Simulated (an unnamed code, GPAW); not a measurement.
# Work function of Si/Al(111) at several levels

How far do functional and basis move the work function of Si/Al(111)?

Program: GPAW 26.7.0 and the unnamed code. Level of theory: unnamed-code plane waves; slab in vacuum with a dipole correction, relaxation; PAW set soft_1, in the first sound run; inputs show where later runs differ. Results are calculated unless marked as measured.

**1. Starting point**

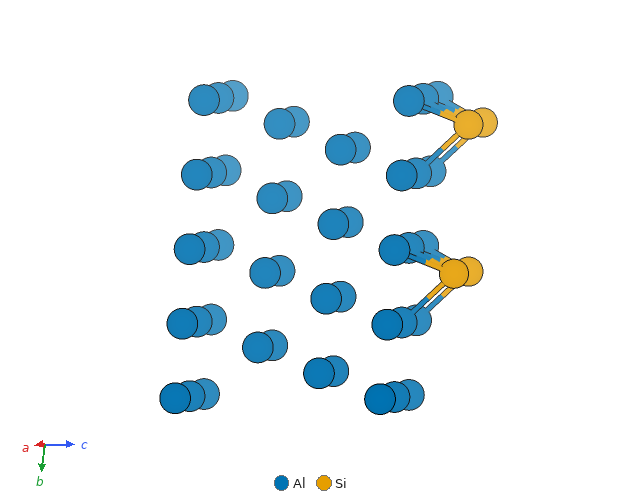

The starting structure, seen from the side, with the c axis across the page (aluminium blue, silicon orange). 1×2×1 cells are drawn. Bonds to atoms that aren't drawn are left out. Some periodic images of atoms are drawn too.

The cell holds 18 atoms: 16 Al and 2 Si. Cell: a = 5.728 Å, b = 5.728 Å, c = 22.804 Å, α = 90.0°, β = 90.0°, γ = 60.0°. Vacuum lies along c.

**2. Relaxing the atoms**

The atoms are relaxed first, since the surface dipole, and with it the work function, follows the positions of the outer layers. The lowest 8 atoms are held at bulk positions and keep their forces.

The input, input.yaml:

```yaml
crystal:
  lattice:
    - [5.7275649276, 0.0, 0.0]
    - [2.8637824638, 4.9602167291, 0.0]
    - [0.0, 0.0, 22.80375686]
  atoms:
    - { symbol: Al, position: [0.0, 0.0, 0.3069669635] }
    - { symbol: Al, position: [0.1666666666, 0.1666666666, 0.4095057077] }
    - { symbol: Al, position: [0.3333333334, 0.3333333334, 0.5120444518] }
    - { symbol: Al, position: [0.0, 0.0, 0.6145831959] }
    - { symbol: Al, position: [0.0, 0.5, 0.3069669635] }
    - { symbol: Al, position: [0.1666666667, 0.6666666666, 0.4095057077] }
    - { symbol: Al, position: [0.3333333334, 0.8333333334, 0.5120444518] }
    - { symbol: Al, position: [0.0, 0.5, 0.6145831959] }
    - { symbol: Al, position: [0.5, 0.0, 0.3069669635] }
    - { symbol: Al, position: [0.6666666666, 0.1666666666, 0.4095057077] }
    - { symbol: Al, position: [0.8333333334, 0.3333333334, 0.5120444518] }
    - { symbol: Al, position: [0.5, 0.0, 0.6145831959] }
    - { symbol: Al, position: [0.5, 0.5, 0.3069669635] }
    - { symbol: Al, position: [0.6666666666, 0.6666666666, 0.4095057077] }
    - { symbol: Al, position: [0.8333333333, 0.8333333334, 0.5120444518] }
    - { symbol: Al, position: [0.5, 0.5, 0.6145831959] }
    - { symbol: Si, position: [0.1666666667, 0.1666666667, 0.6930330365] }
    - { symbol: Si, position: [0.6666666667, 0.1666666667, 0.6930330365] }
kpoints:
  mp_grid: { grid: [7, 7, 1] }
hamiltonian:
  xc: pbe
  pseudopotentials: { kind: paw, paw: { folder: soft_1 } }
scf:
  occupations: { method: fermi_dirac, width: 0.1 }
efield:
  axis: 3
  dipole_correction: true
  ramp_width: 0.05
relax:
  f_tol: 0.02
  max_steps: 60
  constraints: [{ sites: [0, 1, 4, 5, 8, 9, 12, 13] }]
output:
  write_potential: true
  write_density: true
  volumetric_format: npy
```

The run is started by

```bash
dft run input.yaml --threads 4 --pin off --max-ram 8192MiB --backend cpu --events-out ev --progress --plain --runs-dir out
```

Numbers of over 12 decimals in the logs are rounded to 6 here.

The log of the run:

```text
Engine: dft, aarch64-unknown-linux-gnu
Pseudopotentials: kind: paw
Pseudopotential: Al, paw, valence charge 3, recommended cutoff 420 eV (normal), soft_1/Al.paw
Pseudopotential: Si, paw, valence charge 4, recommended cutoff 420 eV (normal), soft_1/Si.paw
Functional definition: PBE
  parameter kappa = 0.804
  parameter beta = 0.066725
  exchange = pbe_x(kappa = kappa, mu = beta*pi^2/3)
  correlation = pbe_c(beta = beta)
Crystal: 18 atoms, lattice volume = 647.854 Å³
Basis set: ecut = 420 eV, 12713 PW (Γ), exchange–correlation on 80×80×320 points (8 copies of the dense FFT grid, shifted against one another)
Bands: 46, of which v1, the nominal top of the filled ones, is band 28 counted from 1 (27 counted from 0)
Symmetry: 4 space group operations
Space group: Pm (ITA 6), of the structure as read, at distance tolerance 8.7e-5 Å
k-points: 16 of 49 (time reversal used)
Non-local potential: Al, projectors of the file, l = 0: 2, l = 1: 2, l = 2: 1
Non-local potential: Si, projectors of the file, l = 0: 2, l = 1: 2, l = 2: 1
PAW form: soft (Blöchl's): semilocal exchange-correlation on the pseudo side does not see the compensation charge
PAW one-centre angular grid: Al, 110 points (default); XC on 64 Gauss nodes
PAW one-centre angular grid: Si, 110 points (default); XC on 64 Gauss nodes
Initial density: superposition of atomic densities (neutral atoms: chi_scale 0, normalization atom)
Initial wavefunctions: pseudopotential atomic-orbital guess
Functional: x = pbe(κ = 0.804, μ = 0.219515), c = pbe(β = 0.066725)
SCF iter   1: F=—  HF=-9869.787919 eV  |F-HF|=—  |Δ(HF+E_count)|=         —  Δρ=1.99e-2  dr2=1.88e1  ethr=3.10e-3  p=0.000 e·Å  D=5.50e-8 V/Å  ΔV_dip=-0.00 eV  dr2_dipole=2.28e0  V_vac-E_F(+/−)=6.69/6.69 eV  ⟨swp⟩=9.1  Hψ=4504  notcnv=0  defer=8
efield: sawtooth ramp at fractional position 0.9750 (placed from the atoms, in the widest stretch of the axis that holds none; the zero of the levels goes with the place), width 0.0500; the density the first Hamiltonian is built on has a dipole p = 0.000 e·Å; the dipole correction subtracts the counter field D = 5.50e-8 V/Å, which shifts the + side's vacuum level by -0.00 eV against the − side's; the planar-averaged density in the ramp window peaks in size at 1.5e-7 e/Å³
preconditioner: auto → LDOS  [metal: Δε(μ)=0.015 eV  Ē_g=6.580 eV  σ=0.100 eV  W_gap=0.04  n_scr=66 (ndim 8)  ℏωp=10.9 eV  f_vac=0.407  D(μ)=9.09/eV (n_scr^D=52)  β→1.0]
SCF iter   2: F=—  HF=-9867.669906 eV  |F-HF|=—  |Δ(HF+E_count)|=    2.12e0  Δρ=1.15e-2  dr2=2.28e0  ethr=3.10e-3  p=-0.101 e·Å  D=-2.82e-2 V/Å  ΔV_dip=0.64 eV  dr2_dipole=5.24e-3  V_vac-E_F(+/−)=4.66/4.02 eV  ⟨swp⟩=5.4  Hψ=2160  notcnv=0  defer=30
SCF iter   3: F=—  HF=-9867.373712 eV  |F-HF|=—  |Δ(HF+E_count)|=   2.96e-1  Δρ=3.44e-3  dr2=4.15e-1  ethr=3.10e-3  p=-0.109 e·Å  D=-3.04e-2 V/Å  ΔV_dip=0.69 eV  dr2_dipole=2.77e-2  V_vac-E_F(+/−)=5.15/4.45 eV  ⟨swp⟩=3.9  Hψ=1646  notcnv=0  defer=29
SCF iter   4: F=—  HF=-9867.306693 eV  |F-HF|=—  |Δ(HF+E_count)|=   6.70e-2  Δρ=7.67e-4  dr2=2.68e-2  ethr=7.42e-4  p=-0.109 e·Å  D=-3.04e-2 V/Å  ΔV_dip=0.69 eV  dr2_dipole=7.52e-3  V_vac-E_F(+/−)=4.90/4.21 eV  ⟨swp⟩=3.1  Hψ=1472  notcnv=0  defer=27
SCF iter   5: F=—  HF=-9867.305215 eV  |F-HF|=—  |Δ(HF+E_count)|=   1.48e-3  Δρ=1.92e-4  dr2=8.52e-4  ethr=4.78e-5  p=-0.115 e·Å  D=-3.21e-2 V/Å  ΔV_dip=0.73 eV  dr2_dipole=2.65e-4  V_vac-E_F(+/−)=4.83/4.10 eV  ⟨swp⟩=2.6  Hψ=1117  notcnv=0  defer=25
SCF iter   6: F=—  HF=-9867.305316 eV  |F-HF|=—  |Δ(HF+E_count)|=   1.01e-4  Δρ=5.52e-5  dr2=8.49e-5  ethr=1.52e-6  p=-0.116 e·Å  D=-3.25e-2 V/Å  ΔV_dip=0.74 eV  dr2_dipole=8.04e-6  V_vac-E_F(+/−)=4.82/4.08 eV  ⟨swp⟩=2.1  Hψ=1206  notcnv=0  defer=26
SCF iter   7: F=-9867.305320 eV  HF=-9867.305321 eV  |F-HF|=9.32e-7  |Δ(HF+E_count)|=   5.24e-6  Δρ=1.50e-5  dr2=4.80e-6  ethr=1.79e-8  p=-0.117 e·Å  D=-3.27e-2 V/Å  ΔV_dip=0.74 eV  dr2_dipole=6.04e-8  V_vac-E_F(+/−)=4.81/4.07 eV  ⟨swp⟩=14.2  Hψ=7436  notcnv=0
SCF 1 converged in 7 iterations: F = -9867.305320 eV  dr2 = 4.80e-6
  greatest PAW one-centre occupation: 0.702 electrons in one spin orbital (limit 2), on the Si atom at site 17 (counted from 0), in its partial waves of l = 0
relax step   1: F+E_penalty+E_count = -9867.30531981 eV  Δ(F+E_penalty+E_count) = +0.000e0 eV  max|allowed force component| = 1.351e0 eV/Å  Δτ_max = 0.0000 Å  (7 SCF iters, dr2 threshold 1.00e-5 eV, accepted)
Initial density: handed on by an earlier stage of this run
Initial wavefunctions: those handed on with the density
iter 1 solved again at ethr=9.92e-4 eV; its pass at ethr=3.10e-3 eV (dr2=5.55e-1 eV) is discarded
SCF iter   1: F=—  HF=-9867.615091 eV  |F-HF|=—  |Δ(HF+E_count)|=         —  Δρ=2.76e-3  dr2=4.95e-1  ethr=9.92e-4  p=-0.117 e·Å  D=-3.27e-2 V/Å  ΔV_dip=0.74 eV  dr2_dipole=1.46e-1  V_vac-E_F(+/−)=4.80/4.06 eV  ⟨swp⟩=1.6  Hψ=2825  notcnv=0  defer=23
efield: sawtooth ramp at fractional position 0.9750 (handed on by an earlier solve), width 0.0500; the density the first Hamiltonian is built on has a dipole p = -0.117 e·Å; the dipole correction subtracts the counter field D = -3.27e-2 V/Å, which shifts the + side's vacuum level by +0.74 eV against the − side's; the planar-averaged density in the ramp window peaks in size at 2.8e-6 e/Å³
preconditioner: auto → LDOS  [metal: Δε(μ)=0.012 eV  Ē_g=6.399 eV  σ=0.100 eV  W_gap=0.03  n_scr=66 (ndim 8)  ℏωp=10.9 eV  f_vac=0.425  D(μ)=9.88/eV (n_scr^D=54)  β→1.0]
SCF iter   2: F=—  HF=-9867.579488 eV  |F-HF|=—  |Δ(HF+E_count)|=   3.56e-2  Δρ=1.84e-3  dr2=6.45e-2  ethr=8.84e-4  p=-0.123 e·Å  D=-3.44e-2 V/Å  ΔV_dip=0.78 eV  dr2_dipole=5.07e-3  V_vac-E_F(+/−)=4.85/4.06 eV  ⟨swp⟩=2.9  Hψ=1319  notcnv=0  defer=22
SCF iter   3: F=—  HF=-9867.569521 eV  |F-HF|=—  |Δ(HF+E_count)|=   9.97e-3  Δρ=6.71e-4  dr2=1.32e-2  ethr=1.15e-4  p=-0.112 e·Å  D=-3.13e-2 V/Å  ΔV_dip=0.71 eV  dr2_dipole=6.96e-4  V_vac-E_F(+/−)=4.77/4.06 eV  ⟨swp⟩=2.6  Hψ=1440  notcnv=0  defer=22
SCF iter   4: F=—  HF=-9867.567198 eV  |F-HF|=—  |Δ(HF+E_count)|=   2.32e-3  Δρ=2.38e-4  dr2=1.63e-3  ethr=2.35e-5  p=-0.115 e·Å  D=-3.20e-2 V/Å  ΔV_dip=0.73 eV  dr2_dipole=3.55e-5  V_vac-E_F(+/−)=4.79/4.06 eV  ⟨swp⟩=1.9  Hψ=1033  notcnv=0  defer=22
SCF iter   5: F=—  HF=-9867.566957 eV  |F-HF|=—  |Δ(HF+E_count)|=   2.41e-4  Δρ=3.84e-5  dr2=4.37e-5  ethr=2.91e-6  p=-0.116 e·Å  D=-3.24e-2 V/Å  ΔV_dip=0.74 eV  dr2_dipole=1.35e-6  V_vac-E_F(+/−)=4.80/4.06 eV  ⟨swp⟩=2.4  Hψ=1113  notcnv=0  defer=22
[...]
SCF iter   5: F=-9867.620826 eV  HF=-9867.620827 eV  |F-HF|=2.88e-7  |Δ(HF+E_count)|=   6.73e-7  Δρ=1.25e-5  dr2=2.14e-6  ethr=3.18e-8  p=-0.111 e·Å  D=-3.10e-2 V/Å  ΔV_dip=0.71 eV  dr2_dipole=2.56e-7  V_vac-E_F(+/−)=4.78/4.07 eV  ⟨swp⟩=14.2  Hψ=7324  notcnv=0
SCF 3 converged in 5 iterations: F = -9867.620826 eV  dr2 = 2.14e-6
  Residual-converged pass: ⟨swp⟩=1.2  Hψ=803  notcnv=0  max |occ|·‖R‖ = 7.1e-9 eV (tolerance 1.0e-8 eV)  dr2=2.14e-6  dr2_onsite=1.32e-8  max |Δocc| = 6.4e-11
relax step   3: F+E_penalty+E_count = -9867.62082635 eV  Δ(F+E_penalty+E_count) = -5.388e-2 eV  max|allowed force component| = 5.099e-2 eV/Å  Δτ_max = 0.0858 Å  (5 SCF iters, dr2 threshold 1.78e-5 eV, accepted)
[...]
relax step   4: F+E_penalty+E_count = -9867.62046725 eV  Δ(F+E_penalty+E_count) = +3.591e-4 eV  max|allowed force component| = 5.789e-2 eV/Å  Δτ_max = 0.0586 Å  (6 SCF iters, rejected (line search))
SCF iter   1: F=—  HF=-9867.623681 eV  |F-HF|=—  |Δ(HF+E_count)|=         —  Δρ=5.55e-4  dr2=8.70e-3  ethr=1.59e-4  p=-0.109 e·Å  D=-3.03e-2 V/Å  ΔV_dip=0.69 eV  dr2_dipole=2.00e-4  V_vac-E_F(+/−)=4.78/4.09 eV  ⟨swp⟩=2.1  Hψ=1700  notcnv=0  defer=21
efield: sawtooth ramp at fractional position 0.9750 (handed on by an earlier solve), width 0.0500; the density the first Hamiltonian is built on has a dipole p = -0.109 e·Å; the dipole correction subtracts the counter field D = -3.03e-2 V/Å, which shifts the + side's vacuum level by +0.69 eV against the − side's; the planar-averaged density in the ramp window peaks in size at 3.0e-6 e/Å³
preconditioner: auto → LDOS  [metal: Δε(μ)=0.014 eV  Ē_g=6.368 eV  σ=0.100 eV  W_gap=0.04  n_scr=66 (ndim 8)  ℏωp=10.9 eV  f_vac=0.421  D(μ)=9.85/eV (n_scr^D=54)  β→1.0]
SCF iter   2: F=—  HF=-9867.622507 eV  |F-HF|=—  |Δ(HF+E_count)|=   1.17e-3  Δρ=1.44e-4  dr2=5.02e-4  ethr=1.55e-5  p=-0.110 e·Å  D=-3.06e-2 V/Å  ΔV_dip=0.70 eV  dr2_dipole=8.84e-5  V_vac-E_F(+/−)=4.78/4.08 eV  ⟨swp⟩=2.8  Hψ=1288  notcnv=0  defer=21
SCF iter   3: F=—  HF=-9867.622536 eV  |F-HF|=—  |Δ(HF+E_count)|=   2.83e-5  Δρ=5.81e-5  dr2=7.43e-5  ethr=8.97e-7  p=-0.110 e·Å  D=-3.06e-2 V/Å  ΔV_dip=0.70 eV  dr2_dipole=5.02e-7  V_vac-E_F(+/−)=4.78/4.08 eV  ⟨swp⟩=2.9  Hψ=1323  notcnv=0  defer=21
SCF iter   4: F=—  HF=-9867.622531 eV  |F-HF|=—  |Δ(HF+E_count)|=   4.42e-6  Δρ=1.17e-5  dr2=2.17e-6  ethr=1.33e-7  p=-0.110 e·Å  D=-3.06e-2 V/Å  ΔV_dip=0.70 eV  dr2_dipole=7.58e-10  V_vac-E_F(+/−)=4.78/4.08 eV  ⟨swp⟩=2.5  Hψ=1167  notcnv=0  defer=21
SCF iter   5: F=-9867.622532 eV  HF=-9867.622532 eV  |F-HF|=6.03e-9  |Δ(HF+E_count)|=   4.46e-7  Δρ=2.35e-6  dr2=7.46e-8  ethr=1.79e-10  p=-0.110 e·Å  D=-3.07e-2 V/Å  ΔV_dip=0.70 eV  dr2_dipole=2.01e-8  V_vac-E_F(+/−)=4.78/4.08 eV  ⟨swp⟩=10.2  Hψ=6215  notcnv=0
SCF 5 converged in 5 iterations: F = -9867.622532 eV  dr2 = 7.46e-8
relax step   5: F+E_penalty+E_count = -9867.62253162 eV  Δ(F+E_penalty+E_count) = -1.705e-3 eV  max|allowed force component| = 4.937e-3 eV/Å  Δτ_max = 0.0293 Å  (5 SCF iters, accepted)
NSCF: frozen V_eff on 16 k-points
the search or the solves at the SCF's close seem to have found levels that the self-consistency loop had missed (the run counts 2). By its estimate they hold under 1e-12 electrons; where the run keeps them, the occupations were computed again with them
WARN: The output density's exchange-correlation potential varies sharply where the density is thin. Do not read a vacuum level from v_tot or v_xc, or from such a field of the output density. On a cell that repeats whose density bears no net charge and no dipole along the vacuum's axis use v_es (v_loc + v_h of the components); under efield.dipole_correction with no amplitude use v_es + v_field, which holds any externa [...]
SCF converged after 5 iterations
Free energy (F): -9867.622532 eV
Harris-Foulkes:  -9867.622532 eV  (|F-HF|=6.03e-9)
Internal energy: -9867.305651 eV  (E = F + TS)
E sigma→0 (E₀):  -9867.464091 eV
Entropy (-TS):   -0.316881 eV (-17.604 meV/atom)
Fermi energy:    1.302880 eV
Dipole field:    D = -0.030770 V/Å  (p = -0.110165 e·Å, saw-weighted, corrected)
Work function:   Φ+ = 4.7777 eV   Φ− = 4.0760 eV
Levels:          The Fermi level and band energies are counted from a zero that moves with the ramp; work functions are not
--- Per-component energies (eV) ---
  E_band       = -165.082153
  E_kinetic    = 425.776464
  E_local      = -10366.285855  (includes V_loc(G=0)·N_el)
  E_nonlocal   = 206.461835
  E_hartree    = 5088.496258
  E_xc         = -707.304351
  E_vxc        = -550.276058  (∫ρ·V_xc dr)
  E_paw        = -8531.926336  (= ΣΔE_a)
  E_vpaw       = -57.529037  (= ΣTr[D̂ρ^β])
  E_aug_tail   = 0.000056  (compensation charges beyond the density's cutoff)
  E_efield     = 0.001695  (sawtooth field / dipole correction)
  E_vefield    = -0.219776  (∫n·V_field dr)
  E_ewald      = 4017.474584
  E_smearing   = -0.316881  (= −TS)
  E_closure    = -0.000000  (closes the sum)
  Σ components = -9867.622532   (vs F -9867.622532, Δ=0.00e0)
--- Forces (eV/Å), atoms counted from 1 ---
  atom   1  Al     0.00000000    -0.02374944    -0.05192405
  atom   2  Al     0.00000000     0.00377960     0.12120492
  atom   3  Al    -0.00000000    -0.00225732     0.00493690
  atom   4  Al    -0.00000000     0.00294149     0.00055779
  atom   5  Al     0.00000000     0.02346370    -0.05360843
  atom   6  Al     0.00000000    -0.00437095    -0.02258980
  atom   7  Al     0.00000000     0.00056737    -0.00008741
  atom   8  Al     0.00000000    -0.00384981    -0.00149669
  atom   9  Al     0.00000000    -0.02374944    -0.05192405
  atom  10  Al     0.00000000     0.00377960     0.12120492
  atom  11  Al    -0.00000000    -0.00225732     0.00493690
  atom  12  Al    -0.00000000     0.00294149     0.00055779
  atom  13  Al     0.00000000     0.02346370    -0.05360843
  atom  14  Al     0.00000000    -0.00437095    -0.02258980
  atom  15  Al     0.00000000     0.00056737    -0.00008741
  atom  16  Al     0.00000000    -0.00384981    -0.00149669
  atom  17  Si     0.00000000     0.00346261     0.00302495
  atom  18  Si     0.00000000     0.00346261     0.00302495
  max |Σ_I F_I| component: 3.63e-5 eV/Å
--- Band table (eV; the first three rows and the last of 16) ---
  k-point 0: bands = [... 24 lower, -0.3671, -0.2504, 0.0895, 0.5365, 0.6863, 1.1149, 1.2194, 1.2877, ... 14 higher]
  k-point 1: bands = [... 24 lower, -0.1249, 0.0080, 0.2012, 0.5599, 0.9692, 1.1865, 1.2488, 1.4958, ... 14 higher]
  k-point 2: bands = [... 24 lower, 0.4320, 0.5286, 0.6964, 0.7586, 1.2921, 1.3920, 1.9500, 2.1134, ... 14 higher]
  k-point 15: bands = [... 24 lower, 0.0285, 0.8768, 1.4393, 1.7162, 2.0297, 2.1128, 2.4131, 2.4550, ... 14 higher]
--- Relaxed structure (5 steps of the walk, 4 accepted, 0 SCFs on fresh bases) ---
  F+E_penalty+E_count = -9867.62253162 eV   max|allowed force component| = 4.937e-3 eV/Å
  atoms:
    - { symbol: Al, position: [-2.3129646349050073e-18, 0.0, 0.306967] }
    - { symbol: Al, position: [0.166667, 0.1666666666, 0.409506] }
    - { symbol: Al, position: [0.333934, 0.332132, 0.512381] }
    - { symbol: Al, position: [0.00666513, -0.013330, 0.612999] }
    - { symbol: Al, position: [0.0, 0.5, 0.306967] }
    - { symbol: Al, position: [0.166667, 0.6666666666, 0.409506] }
    - { symbol: Al, position: [0.334206, 0.831587, 0.509405] }
    - { symbol: Al, position: [-0.00524417, 0.510488, 0.614308] }
    - { symbol: Al, position: [0.5, 0.0, 0.306967] }
    - { symbol: Al, position: [0.6666666667, 0.1666666666, 0.409506] }
    - { symbol: Al, position: [0.833934, 0.332132, 0.512381] }
    - { symbol: Al, position: [0.506665, -0.013330, 0.612999] }
    - { symbol: Al, position: [0.5, 0.5, 0.306967] }
    - { symbol: Al, position: [0.666667, 0.6666666666, 0.409506] }
    - { symbol: Al, position: [0.834206, 0.831587, 0.509405] }
    - { symbol: Al, position: [0.494756, 0.510488, 0.614308] }
    - { symbol: Si, position: [0.158313, 0.183373, 0.698715] }
    - { symbol: Si, position: [0.658313, 0.183373, 0.698715] }
```

Run time: 45 s. Hardware: 4 threads of Arm Neoverse V2, shared host; peak memory 1.2 GiB.

Relaxation path:

```
step  energy less that of the first step (eV)  largest force component (eV/Å)
   1                                   0.0000                          1.3509
   2                                  -0.2616                          0.5341
   3                                  -0.3155                          0.0510
   4                                  -0.3151                          0.0579
   5                                  -0.3172                          0.0049
```

Relaxation step 4 was tried and not accepted.

Forces are held to the 4 operations that the run works with; a distortion that breaks them can't arise in this run.

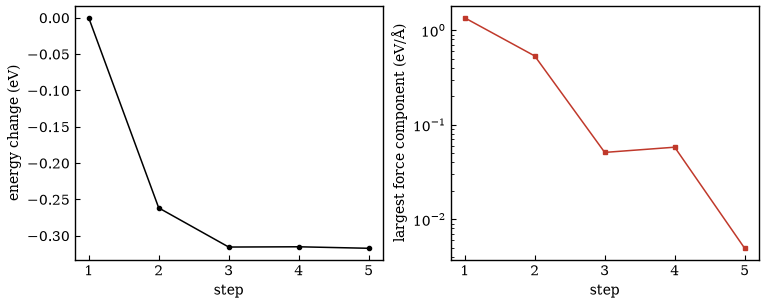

Energy and largest force along the relaxation.

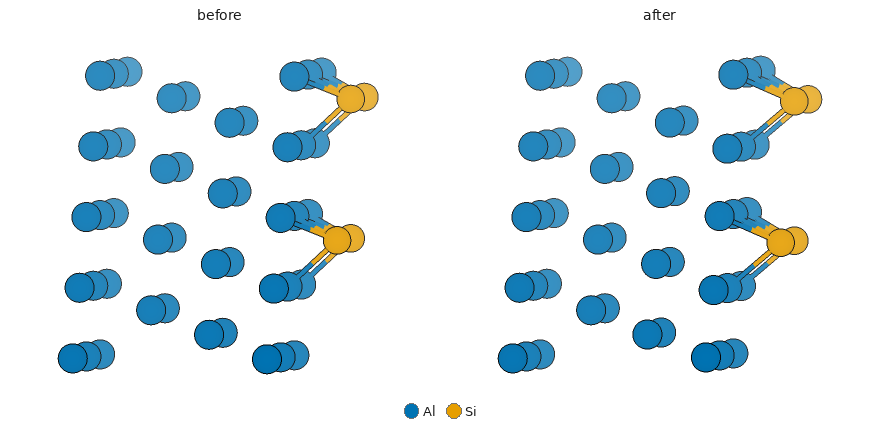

Before and after, at one scale. Bonds to atoms that aren't drawn are left out.

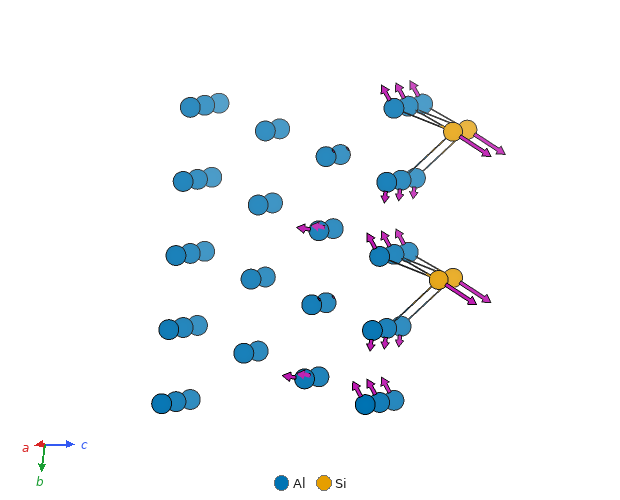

Displacements in the relaxation, exaggerated; the longest in the cell stands for 0.15 Å. Bonds to atoms that aren't drawn are left out. 1×2×1 cells are drawn. Some periodic images of atoms are drawn too.

The atoms that moved most (Å):

```
atom     dx      dy      dz  length
Si18  0.000   0.083   0.130   0.154
Si17  0.000   0.083   0.130   0.154
 Al4  0.000  -0.066  -0.036   0.075
Al12  0.000  -0.066  -0.036   0.075
Al15  0.000  -0.009  -0.060   0.061
 Al7  0.000  -0.009  -0.060   0.061
 Al8  0.000   0.052  -0.006   0.052
Al16  0.000   0.052  -0.006   0.052
```

Final coordinates:

```
Al Si
1.0
     5.72756    0.00000    0.00000
     2.86378    4.96022    0.00000
     0.00000    0.00000   22.80376
Al Si
16 2
Direct
  0.00000 0.00000 0.30697
  0.16667 0.16667 0.40951
  0.33393 0.33213 0.51238
  0.00667 0.98667 0.61300
  0.00000 0.50000 0.30697
  0.16667 0.66667 0.40951
  0.33421 0.83159 0.50941
  0.99476 0.51049 0.61431
  0.50000 0.00000 0.30697
  0.66667 0.16667 0.40951
  0.83393 0.33213 0.51238
  0.50667 0.98667 0.61300
  0.50000 0.50000 0.30697
  0.66667 0.66667 0.40951
  0.83421 0.83159 0.50941
  0.49476 0.51049 0.61431
  0.15831 0.18337 0.69871
  0.65831 0.18337 0.69871
```

Numbers from this step:

```yaml
free_energy: -9867.6225 eV
smearing_term_ts: 0.3169 eV
symmetry_operations: 4
upper_work_function: 4.778 eV
lower_work_function: 4.076 eV
dipole_along_the_normal: -0.1102 e·Å
dipole_field: -0.03077 V/Å
vacuum_level_above: 6.081 eV
vacuum_level_below: 5.379 eV
```

(Part 1 of 3 ends here.)

[Logs are printed without paths, hosts, clocks, repeated set-up lines and the standing remarks that a program may print on its own settings, such as how far it seeks lower states.]

[Hosts, paths, dates, database ids (printed as entryN), source tags and the programs' standing remarks are cut or masked in the printed files.]
